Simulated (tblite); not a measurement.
## Geometry relaxation of C4H10O

- system: C4H10O
- method: GFN2-xTB geometry optimisation, gas phase (tblite 0.8.0)

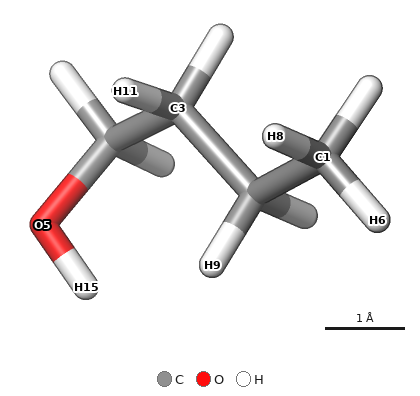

The structure as given in the input (stick view, seen at a tilt; atoms are numbered from 1 in the order of the input). Bond lengths as drawn: C–C 1.53 to 1.54 Å, C–H 1.08 to 1.11 Å, C–O 1.43 Å and H–O 0.97 Å.

The input
```
{"job": {"xc": "GFN2-xTB", "basis": "xTB", "kind": "relax"}, "charge": 0, "multiplicity": 1}
C      2.056800    -0.068000    -0.271100
C      0.552000    -0.199500    -0.545000
C     -0.261400     0.396700     0.604600
C     -1.771000     0.353200     0.322400
O     -2.238600    -0.997100     0.316200
H      2.616700    -0.504700    -1.095300
H      2.335400     0.990700    -0.184300
H      2.338000    -0.574100     0.658200
H      0.322700    -1.269500    -0.655200
H      0.307800     0.294000    -1.475500
H     -0.052500    -0.144800     1.526300
H      0.019800     1.442600     0.752700
H     -2.312500     0.869300     1.138900
H     -2.022700     0.826600    -0.620900
H     -1.894900    -1.407500    -0.494100
```

The first line tells a small driver script what to run in tblite; the rest is the geometry in Å.

Hardware: 1 CPU thread, shared host.

Launch command:
```bash
OMP_NUM_THREADS=1 python <driver script> task.json out
```

Output
```
step      E/eV     max force
  0    -482.20840    1.041
  1    -482.23282    0.251
  2    -482.23695    0.195
  3    -482.24223    0.183
  4    -482.24442    0.125
  5    -482.24677    0.120
  6    -482.24838    0.106
  7    -482.24980    0.095
  8    -482.25054    0.051
  9    -482.25100    0.047
 10    -482.25136    0.049
 11    -482.25173    0.058
 12    -482.25201    0.055
 13    -482.25221    0.048
 14    -482.25237    0.036
 15    -482.25237    0.036
 16    -482.25244    0.035
 17    -482.25258    0.030
 18    -482.25264    0.027
 19    -482.25275    0.023
 20    -482.25283    0.022
 21    -482.25293    0.025
 22    -482.25302    0.028
 23    -482.25312    0.029
 24    -482.25322    0.026
 25    -482.25333    0.022
 26    -482.25341    0.020
 27    -482.25347    0.017
 28    -482.25353    0.018
 29    -482.25359    0.023
 30    -482.25365    0.020
 31    -482.25371    0.018
 32    -482.25374    0.015
 33    -482.25376    0.012
 34    -482.25379    0.013
 35    -482.25381    0.014
 36    -482.25382    0.014
 37    -482.25385    0.011
 38    -482.25387    0.013
 39    -482.25389    0.012
 40    -482.25391    0.013
 41    -482.25394    0.016
 42    -482.25397    0.014
 43    -482.25400    0.013
 44    -482.25402    0.015
 45    -482.25404    0.014
 46    -482.25408    0.017
 47    -482.25411    0.016
 48    -482.25414    0.011
 49    -482.25415    0.007
 50    -482.25416    0.009
 51    -482.25417    0.009
 52    -482.25418    0.007
 53    -482.25419    0.006
 54    -482.25419    0.006
 55    -482.25420    0.007
 56    -482.25420    0.006
 57    -482.25421    0.007
 58    -482.25421    0.007
 59    -482.25422    0.007
 60    -482.25422    0.006
 61    -482.25423    0.005
 62    -482.25423    0.006
 63    -482.25424    0.006
 64    -482.25424    0.008
 65    -482.25425    0.008
 66    -482.25426    0.008
 67    -482.25426    0.005
 68    -482.25426    0.005
 69    -482.25427    0.004
 70    -482.25427    0.004
```

Trajectory as extended XYZ (Å, eV, eV/Å), 12 frames, from step=0 to step=70
```
15
Properties=species:S:1:pos:R:3:forces:R:3 step=0 energy=-482.20840
C     2.0568   -0.0680   -0.2711   -0.1130   0.2250  -0.0150
C     0.5520   -0.1995   -0.5450    0.4530  -0.3760   0.5450
C    -0.2614    0.3967    0.6046   -0.2060   0.2830  -0.3220
C    -1.7710    0.3532    0.3224   -0.0400  -0.6670   0.7980
O    -2.2386   -0.9971    0.3162    0.0670   0.4210  -0.3650
H     2.6167   -0.5047   -1.0953    0.0610   0.0070   0.0660
H     2.3354    0.9907   -0.1843   -0.0700  -0.3180  -0.0150
H     2.3380   -0.5741    0.6582   -0.1190   0.1000  -0.2410
H     0.3227   -1.2695   -0.6552   -0.0160   0.2060   0.0420
H     0.3078    0.2940   -1.4755   -0.0740   0.2030  -0.2590
H    -0.0525   -0.1448    1.5263   -0.0520  -0.0420   0.0000
H     0.0198    1.4426    0.7527    0.0640  -0.0370  -0.0230
H    -2.3125    0.8693    1.1389    0.1490  -0.3020  -0.3370
H    -2.0227    0.8266   -0.6209    0.0310   0.2410  -0.2530
H    -1.8949   -1.4075   -0.4941   -0.1360   0.0550   0.3790
15
Properties=species:S:1:pos:R:3:forces:R:3 step=6 energy=-482.24838
C     2.0562   -0.0646   -0.2785    0.0490   0.0090   0.0310
C     0.5624   -0.1998   -0.5370    0.0410  -0.0140  -0.0080
C    -0.2616    0.4018    0.5974   -0.0430  -0.0230   0.0300
C    -1.7665    0.3352    0.3272   -0.0630  -0.0020   0.0290
O    -2.2721   -0.9800    0.3031    0.0290   0.0660  -0.0730
H     2.6295   -0.5041   -1.0914   -0.0030   0.0120  -0.0070
H     2.3331    0.9830   -0.1856    0.0110   0.0070  -0.0160
H     2.3285   -0.5705    0.6447    0.0060  -0.0110   0.0140
H     0.3204   -1.2592   -0.6434   -0.0130  -0.0400  -0.0190
H     0.3114    0.3017   -1.4734   -0.0230   0.0250  -0.0580
H    -0.0589   -0.1409    1.5214    0.0430  -0.0040   0.0380
H     0.0237    1.4456    0.7441   -0.0330  -0.0150  -0.0120
H    -2.3103    0.8332    1.1304   -0.0150   0.0490   0.0740
H    -2.0019    0.8482   -0.6148    0.0110   0.0430  -0.0480
H    -1.8982   -1.4217   -0.4661    0.0030  -0.1020   0.0270
15
Properties=species:S:1:pos:R:3:forces:R:3 step=12 energy=-482.25201
C     2.0585   -0.0639   -0.2774    0.0000   0.0020  -0.0030
C     0.5640   -0.2007   -0.5381   -0.0170  -0.0120  -0.0060
C    -0.2650    0.3964    0.5983    0.0110   0.0000  -0.0050
C    -1.7708    0.3379    0.3265    0.0020  -0.0060  -0.0020
O    -2.2890   -0.9702    0.2875   -0.0340  -0.0210   0.0070
H     2.6324   -0.5007   -1.0905    0.0010  -0.0180  -0.0230
H     2.3370    0.9830   -0.1880   -0.0040   0.0300   0.0120
H     2.3305   -0.5707    0.6449    0.0090  -0.0080   0.0250
H     0.3213   -1.2606   -0.6488    0.0110  -0.0150  -0.0110
H     0.3109    0.3023   -1.4752   -0.0010   0.0080  -0.0040
H    -0.0515   -0.1392    1.5250   -0.0080  -0.0170   0.0020
H     0.0144    1.4419    0.7399   -0.0010   0.0100   0.0020
H    -2.3110    0.8334    1.1375    0.0080  -0.0020  -0.0180
H    -1.9943    0.8651   -0.6129   -0.0090   0.0120  -0.0020
H    -1.8916   -1.4458   -0.4505    0.0310   0.0360   0.0270
15
Properties=species:S:1:pos:R:3:forces:R:3 step=19 energy=-482.25275
C     2.0595   -0.0636   -0.2773   -0.0230  -0.0010  -0.0020
C     0.5643   -0.2023   -0.5397   -0.0160   0.0010   0.0090
C    -0.2658    0.3937    0.5974   -0.0020  -0.0010  -0.0040
C    -1.7725    0.3389    0.3260    0.0070   0.0030   0.0000
O    -2.2951   -0.9674    0.2864   -0.0020  -0.0020  -0.0030
H     2.6314   -0.5020   -1.0922    0.0020   0.0130   0.0110
H     2.3346    0.9850   -0.1863    0.0030  -0.0110  -0.0040
H     2.3315   -0.5704    0.6462    0.0010   0.0040  -0.0090
H     0.3244   -1.2633   -0.6522    0.0070   0.0100  -0.0120
H     0.3109    0.3038   -1.4759    0.0070  -0.0140   0.0110
H    -0.0537   -0.1433    1.5242   -0.0070  -0.0040  -0.0130
H     0.0130    1.4398    0.7393    0.0050  -0.0100   0.0060
H    -2.3108    0.8348    1.1375    0.0040   0.0120  -0.0110
H    -1.9952    0.8673   -0.6135   -0.0040   0.0060   0.0100
H    -1.8811   -1.4431   -0.4418    0.0170  -0.0060   0.0130
15
Properties=species:S:1:pos:R:3:forces:R:3 step=25 energy=-482.25333
C     2.0561   -0.0630   -0.2770    0.0070   0.0010  -0.0040
C     0.5622   -0.2041   -0.5408   -0.0020  -0.0010  -0.0120
C    -0.2687    0.3907    0.5961    0.0190  -0.0060  -0.0040
C    -1.7746    0.3425    0.3250    0.0110   0.0130  -0.0050
O    -2.2968   -0.9635    0.2859   -0.0100  -0.0020  -0.0030
H     2.6308   -0.4983   -1.0906    0.0060  -0.0090  -0.0170
H     2.3308    0.9850   -0.1865   -0.0010   0.0210   0.0080
H     2.3306   -0.5695    0.6451   -0.0030  -0.0060   0.0180
H     0.3273   -1.2654   -0.6589   -0.0110   0.0030   0.0060
H     0.3117    0.3024   -1.4766   -0.0100   0.0040  -0.0050
H    -0.0616   -0.1531    1.5197    0.0030  -0.0010   0.0080
H     0.0178    1.4339    0.7431   -0.0040  -0.0050   0.0090
H    -2.3104    0.8432    1.1349   -0.0080  -0.0040   0.0040
H    -1.9982    0.8703   -0.6141    0.0050   0.0100  -0.0140
H    -1.8613   -1.4431   -0.4271   -0.0010  -0.0180   0.0110
15
Properties=species:S:1:pos:R:3:forces:R:3 step=31 energy=-482.25371
C     2.0554   -0.0621   -0.2782   -0.0010   0.0020   0.0030
C     0.5616   -0.2044   -0.5435    0.0000   0.0010   0.0020
C    -0.2681    0.3875    0.5954   -0.0090   0.0060   0.0090
C    -1.7736    0.3463    0.3218   -0.0110  -0.0110   0.0000
O    -2.3010   -0.9582    0.2831   -0.0080  -0.0030   0.0000
H     2.6321   -0.4963   -1.0919   -0.0020   0.0060   0.0070
H     2.3273    0.9871   -0.1844    0.0010  -0.0040  -0.0060
H     2.3275   -0.5683    0.6455    0.0000  -0.0030  -0.0080
H     0.3252   -1.2651   -0.6619    0.0030  -0.0080  -0.0010
H     0.3085    0.3023   -1.4786    0.0010   0.0090  -0.0020
H    -0.0649   -0.1603    1.5176    0.0040  -0.0090   0.0000
H     0.0210    1.4284    0.7497    0.0040   0.0130   0.0000
H    -2.3108    0.8466    1.1314    0.0050   0.0050  -0.0040
H    -1.9955    0.8756   -0.6176    0.0170  -0.0050  -0.0030
H    -1.8491   -1.4511   -0.4105   -0.0030   0.0010   0.0040
15
Properties=species:S:1:pos:R:3:forces:R:3 step=38 energy=-482.25387
C     2.0544   -0.0610   -0.2785    0.0040  -0.0010  -0.0020
C     0.5606   -0.2036   -0.5440    0.0080   0.0010   0.0050
C    -0.2684    0.3857    0.5969   -0.0060  -0.0020   0.0040
C    -1.7736    0.3465    0.3210   -0.0030  -0.0050  -0.0050
O    -2.3059   -0.9562    0.2826    0.0070   0.0050   0.0060
H     2.6318   -0.4941   -1.0922   -0.0030   0.0010   0.0000
H     2.3262    0.9883   -0.1852    0.0000  -0.0090   0.0050
H     2.3263   -0.5694    0.6441    0.0010   0.0100  -0.0080
H     0.3256   -1.2647   -0.6636   -0.0010   0.0010  -0.0070
H     0.3072    0.3056   -1.4778    0.0000  -0.0010   0.0020
H    -0.0646   -0.1655    1.5169    0.0000   0.0000   0.0040
H     0.0211    1.4267    0.7528    0.0010  -0.0030   0.0040
H    -2.3113    0.8508    1.1277    0.0030   0.0010  -0.0120
H    -1.9876    0.8741   -0.6212   -0.0050  -0.0020   0.0000
H    -1.8462   -1.4551   -0.4015   -0.0060   0.0030   0.0030
15
Properties=species:S:1:pos:R:3:forces:R:3 step=44 energy=-482.25402
C     2.0546   -0.0600   -0.2797    0.0000   0.0000   0.0020
C     0.5608   -0.2027   -0.5433    0.0000   0.0020  -0.0020
C    -0.2687    0.3822    0.5997    0.0020   0.0030  -0.0060
C    -1.7730    0.3463    0.3185    0.0030   0.0060   0.0030
O    -2.3090   -0.9546    0.2873    0.0030   0.0030   0.0000
H     2.6301   -0.4918   -1.0953    0.0030   0.0030   0.0020
H     2.3262    0.9888   -0.1838    0.0010   0.0030  -0.0040
H     2.3278   -0.5686    0.6420    0.0060  -0.0070   0.0000
H     0.3263   -1.2633   -0.6694   -0.0020   0.0040   0.0050
H     0.3062    0.3104   -1.4747    0.0000   0.0020   0.0000
H    -0.0658   -0.1713    1.5189   -0.0120   0.0010  -0.0090
H     0.0209    1.4227    0.7590    0.0060  -0.0020   0.0050
H    -2.3123    0.8589    1.1184   -0.0030   0.0010   0.0060
H    -1.9813    0.8692   -0.6277   -0.0020  -0.0100  -0.0020
H    -1.8473   -1.4581   -0.3919   -0.0060  -0.0080   0.0000
15
Properties=species:S:1:pos:R:3:forces:R:3 step=50 energy=-482.25416
C     2.0557   -0.0591   -0.2804    0.0000   0.0010  -0.0010
C     0.5615   -0.2008   -0.5431   -0.0030   0.0010  -0.0020
C    -0.2689    0.3808    0.6008    0.0030  -0.0010   0.0000
C    -1.7725    0.3473    0.3159    0.0000  -0.0010  -0.0020
O    -2.3109   -0.9529    0.2935   -0.0050  -0.0060   0.0050
H     2.6303   -0.4885   -1.0976    0.0030   0.0000  -0.0040
H     2.3269    0.9897   -0.1832    0.0030   0.0050   0.0020
H     2.3316   -0.5701    0.6392   -0.0030  -0.0040   0.0030
H     0.3262   -1.2606   -0.6732    0.0000   0.0020   0.0040
H     0.3062    0.3161   -1.4722    0.0060  -0.0010  -0.0030
H    -0.0721   -0.1778    1.5179    0.0020  -0.0060   0.0000
H     0.0244    1.4190    0.7672   -0.0030   0.0020  -0.0030
H    -2.3134    0.8666    1.1107    0.0020   0.0000  -0.0010
H    -1.9775    0.8616   -0.6354   -0.0040   0.0050  -0.0020
H    -1.8518   -1.4635   -0.3821   -0.0010   0.0020   0.0020
15
Properties=species:S:1:pos:R:3:forces:R:3 step=57 energy=-482.25421
C     2.0564   -0.0584   -0.2806    0.0020  -0.0010   0.0020
C     0.5622   -0.1997   -0.5439    0.0030   0.0020   0.0010
C    -0.2690    0.3803    0.6003   -0.0030   0.0000   0.0000
C    -1.7727    0.3473    0.3152   -0.0030  -0.0020  -0.0010
O    -2.3124   -0.9526    0.2971   -0.0010   0.0010   0.0010
H     2.6311   -0.4865   -1.0988    0.0000   0.0010   0.0030
H     2.3287    0.9901   -0.1813   -0.0030  -0.0030   0.0010
H     2.3314   -0.5714    0.6383    0.0010  -0.0020  -0.0010
H     0.3265   -1.2596   -0.6732    0.0020   0.0040  -0.0050
H     0.3086    0.3176   -1.4731   -0.0030  -0.0030  -0.0020
H    -0.0731   -0.1810    1.5161    0.0030   0.0020   0.0000
H     0.0234    1.4183    0.7691    0.0020  -0.0010  -0.0020
H    -2.3128    0.8695    1.1085    0.0020  -0.0010   0.0010
H    -1.9779    0.8594   -0.6374    0.0000   0.0000   0.0000
H    -1.8548   -1.4652   -0.3782   -0.0010   0.0000   0.0010
15
Properties=species:S:1:pos:R:3:forces:R:3 step=63 energy=-482.25424
C     2.0569   -0.0582   -0.2799   -0.0010   0.0010  -0.0010
C     0.5629   -0.1988   -0.5450    0.0010  -0.0030  -0.0010
C    -0.2693    0.3799    0.5992    0.0000  -0.0010   0.0000
C    -1.7732    0.3472    0.3149    0.0010  -0.0010   0.0010
O    -2.3143   -0.9522    0.2997    0.0030   0.0020   0.0000
H     2.6321   -0.4848   -1.0986    0.0010   0.0020   0.0020
H     2.3290    0.9900   -0.1783   -0.0010  -0.0010   0.0020
H     2.3315   -0.5734    0.6381   -0.0040   0.0010  -0.0030
H     0.3280   -1.2585   -0.6759   -0.0030  -0.0040  -0.0010
H     0.3094    0.3181   -1.4745    0.0020   0.0050   0.0020
H    -0.0724   -0.1819    1.5145   -0.0010   0.0010   0.0010
H     0.0229    1.4179    0.7691    0.0020   0.0000  -0.0050
H    -2.3120    0.8712    1.1079    0.0000   0.0000  -0.0020
H    -1.9786    0.8577   -0.6386    0.0000  -0.0010   0.0030
H    -1.8572   -1.4665   -0.3745   -0.0010  -0.0020   0.0010
15
Properties=species:S:1:pos:R:3:forces:R:3 step=70 energy=-482.25427
C     2.0571   -0.0582   -0.2791   -0.0020  -0.0010   0.0000
C     0.5635   -0.1986   -0.5469   -0.0030   0.0000  -0.0010
C    -0.2692    0.3791    0.5974    0.0030   0.0010   0.0000
C    -1.7733    0.3469    0.3147    0.0030   0.0010   0.0000
O    -2.3159   -0.9518    0.3040    0.0000  -0.0020   0.0010
H     2.6345   -0.4811   -1.0980    0.0000  -0.0010  -0.0010
H     2.3282    0.9897   -0.1728   -0.0010   0.0020   0.0010
H     2.3298   -0.5764    0.6374    0.0010  -0.0030   0.0020
H     0.3282   -1.2580   -0.6809   -0.0020   0.0010   0.0000
H     0.3116    0.3214   -1.4751    0.0000   0.0000  -0.0010
H    -0.0720   -0.1820    1.5130    0.0000   0.0000   0.0000
H     0.0236    1.4171    0.7661   -0.0010   0.0020   0.0010
H    -2.3107    0.8738    1.1068    0.0000  -0.0010   0.0000
H    -1.9795    0.8553   -0.6397    0.0000  -0.0020  -0.0010
H    -1.8604   -1.4693   -0.3688    0.0020   0.0010   0.0000
```

Summary

| quantity | value |
| --- | --- |
| outcome | converged |
| total energy | −482.2543 eV |
| peak memory | 0.18 GiB |

Time and hardware: the GFN2-xTB geometry optimisation behind this (15 atoms in its input) took 0.21 s of wall time on one thread of Arm Neoverse V2. The machine was shared with other jobs.
